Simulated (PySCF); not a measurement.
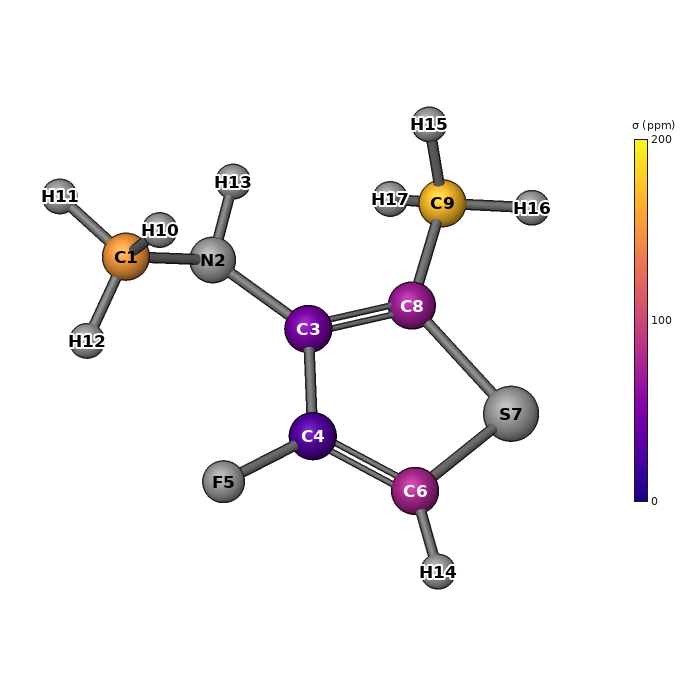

Atoms are coloured by their isotropic NMR shieldings (C only, the others grey). Computed geometry: GFN2-xTB optimisation. No frequency run is at hand to confirm it as a minimum. Properties computed with GIAO PBE0/pcSseg-1 NMR shielding, non-relativistic, gas phase (PySCF 2.14.0).

> Which C atom is the most shielded (lowest chemical shift)?

C9 (171.8 ppm).

> Which C atom is the least shielded (highest chemical shift)?

C4 (28.9 ppm).

> How wide is the range of C shifts?

142.9 ppm.

Give the isotropic NMR shieldings of the C atoms atom by atom.

```tsv
atom	σ (ppm)
C1	152.8
C3	48.8
C4	28.9
C6	78.2
C8	71.5
C9	171.8
```

Run time: the PBE0/pcSseg-1 NMR shielding run behind this (17 atoms in its input) needed 44 s (wall time) on one thread of Arm Neoverse V1, with a peak memory of 0.89 GiB. The host was shared, so the time is rough.
